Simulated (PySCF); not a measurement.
## Single-point calculation of C$_{2}$H$_{3}$CeO$_{2}$ (charge +2)

- system: C$_{2}$H$_{3}$CeO$_{2}$, charge +2, multiplicity 2
- method: UKS PBE0, Ce def2-SVP with ECP28, O def2-SVP, C def2-SVP, H def2-SVP; non-relativistic Hamiltonian with a scalar-relativistic core potential; density fitting (PySCF 2.14.0)

The run did not end well. It belongs to a series of runs on one base structure; here: basis and core treatment small-core/SVP.

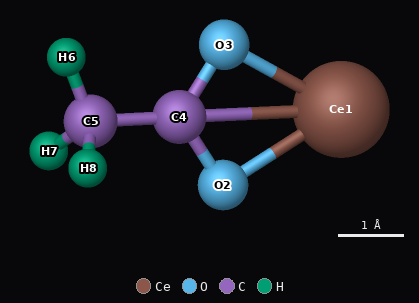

The input geometry (ball-and-stick view, seen at a tilt; atoms are numbered from 1 in the order of the input). Sticks mark near contacts.

The input:
```python
mol = gto.M(atom='''
Ce     0.01776     0.00000    -0.61521
O      1.09315     0.00000     1.33262
O     -1.10653     0.00000     1.31186
C     -0.01603     0.00000     2.05051
C     -0.02804     0.00000     3.51281
H     -1.05853     0.00000     3.91232
H      0.54906    -0.88175     3.88243
H      0.54906     0.88175     3.88243''',
    basis={'Ce': 'def2-SVP', 'O': 'def2-SVP', 'C': 'def2-SVP', 'H': 'def2-SVP'},
    ecp={'Ce': 'def2-SVP'},
    charge=2, spin=1)
mf = dft.UKS(mol, xc='PBE0')
mf.grids.atom_grid = (75, 302)  # f atoms: at least (60, 302), unpruned
mf = mf.density_fit()  # Ce def2-universal-JKFIT, O def2-universal-JKFIT, C def2-universal-JKFIT, H def2-universal-JKFIT
mf.conv_tol = 1e-08; mf.max_cycle = 55
mf.kernel(dm0)
```

The script is an equivalent of the set-up of the self-consistent field. The run itself was carried out by a driver, which started from the orbitals of the step before it where there was one and computed the further properties.

Command:
```bash
OMP_NUM_THREADS=2 python <driver script>
```

What the program printed:
```
init E= -706.609423509541
cycle= 1 E= -652.648869312971  delta_E=   54  |g|=   13  |ddm|= 3.18
cycle= 2 E= -260.432368521019  delta_E=  392  |g|= 13.4  |ddm|= 23.6
  HOMO = -2.4342352552  LUMO = -2.43038335116  gap/eV = 0.10482
cycle= 3 E= -426.230690814466  delta_E= -166  |g|= 29.5  |ddm|= 30.8
  HOMO = -2.48684763266  LUMO = -2.48449982879  gap/eV = 0.06389
cycle= 4 E= -423.147046163308  delta_E= 3.08  |g|= 29.6  |ddm|= 0.777
  HOMO = -2.35658376674  LUMO = -2.35420810959  gap/eV = 0.06464
cycle= 5 E= -432.936232565867  delta_E= -9.79  |g|= 29.2  |ddm|= 2.33
cycle= 6 E= -436.868522945332  delta_E= -3.93  |g|=   29  |ddm|= 0.898
cycle= 7 E= -436.877014587589  delta_E= -0.00849  |g|=   29  |ddm|= 0.0228
cycle= 8 E= -437.50271730553  delta_E= -0.626  |g|= 28.9  |ddm|= 0.167
cycle= 9 E= -435.985007063422  delta_E= 1.52  |g|=   29  |ddm|= 0.318
cycle= 10 E= -435.644343471877  delta_E= 0.341  |g|=   29  |ddm|= 0.136
cycle= 11 E= -435.37189347485  delta_E= 0.272  |g|=   29  |ddm|= 0.105
cycle= 12 E= -282.476273519088  delta_E=  153  |g|= 29.7  |ddm|=   20
cycle= 13 E= -143.218063983725  delta_E=  139  |g|=   13  |ddm|= 34.3
  HOMO = -5.79474205702  LUMO = -5.79037275483  gap/eV = 0.11889
cycle= 14 E= -205.414047272041  delta_E= -62.2  |g|= 29.7  |ddm|= 36.5
  HOMO = -5.31663143715  LUMO = -5.3137682566  gap/eV = 0.07791
cycle= 15 E= -277.550061076104  delta_E= -72.1  |g|= 29.6  |ddm|=    3
  HOMO = -5.31246304898  LUMO = -5.28962183848  gap/eV = 0.62154
...
cycle= 45 E= -123.696799484724  delta_E= 87.5  |g|= 14.3  |ddm|=   34
  HOMO = -5.94489779909  LUMO = -5.9041518286  gap/eV = 1.10875
cycle= 46 E= -211.276881561957  delta_E= -87.6  |g|= 29.9  |ddm|=   34
  HOMO = -6.02881931458  LUMO = -5.88678745361  gap/eV = 3.86488
cycle= 47 E= -211.604666618921  delta_E= -0.328  |g|= 29.9  |ddm|= 0.15
  HOMO = -6.04591117699  LUMO = -5.90549644611  gap/eV = 3.82088
cycle= 48 E= -211.230230082073  delta_E= 0.374  |g|= 29.9  |ddm|= 0.254
  HOMO = -5.9933570353  LUMO = -5.85421491393  gap/eV = 3.78625
cycle= 49 E= -212.131355325951  delta_E= -0.901  |g|= 29.9  |ddm|= 0.345
  HOMO = -6.16170059459  LUMO = -6.0223078352  gap/eV = 3.79307
cycle= 50 E= -209.134768840545  delta_E=    3  |g|= 29.7  |ddm|= 1.08
  HOMO = -6.16740660618  LUMO = -6.02714323145  gap/eV = 3.81676
cycle= 51 E= -208.995551478652  delta_E= 0.139  |g|= 29.7  |ddm|= 0.151
  HOMO = -6.25491227423  LUMO = -6.11330435512  gap/eV = 3.85335
cycle= 52 E= -207.70013575664  delta_E=  1.3  |g|= 29.7  |ddm|= 0.542
  HOMO = -6.23256754513  LUMO = -6.0894706997  gap/eV = 3.89386
cycle= 53 E= -208.050260423292  delta_E= -0.35  |g|= 29.7  |ddm|= 0.222
  HOMO = -6.15020623634  LUMO = -6.00340293347  gap/eV = 3.99472
cycle= 54 E= -209.579499539899  delta_E= -1.53  |g|= 29.8  |ddm|= 0.575
  HOMO = -6.13803977116  LUMO = -5.99257836607  gap/eV = 3.95821
cycle= 55 E= -209.824746613044  delta_E= -0.245  |g|= 29.8  |ddm|= 0.141
```

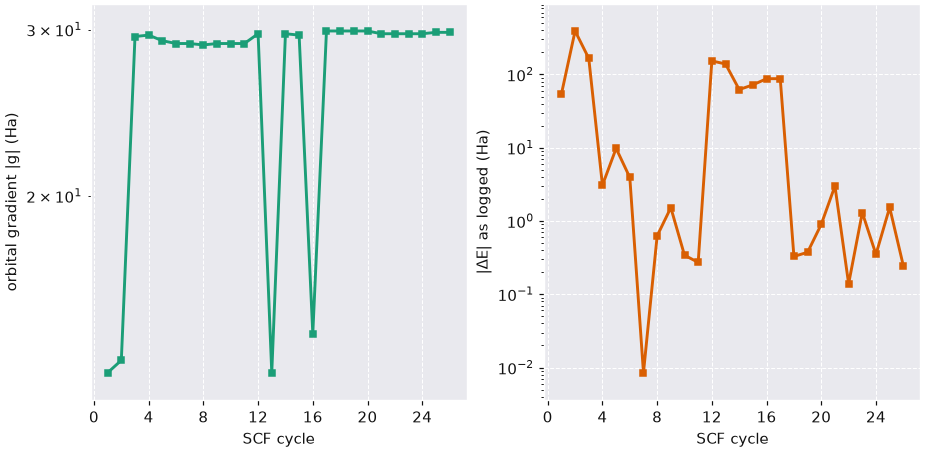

Convergence of the self-consistent field: orbital gradient |g| and size of the energy change against the SCF cycle. All cycles printed in the log are drawn one after another.

```
SCF not converged.
```

Outcome:

```tsv
quantity	value
outcome	not converged
hardware	2 threads of Arm Neoverse V1, 24 GiB of memory available, shared host
wall time	2.3 min (CPU time 4.7 min)
peak memory	1.7 GiB
```

Diagnosis:

The run did not converge. Its last values are not results. The SCF reached its limit of 55 cycles.
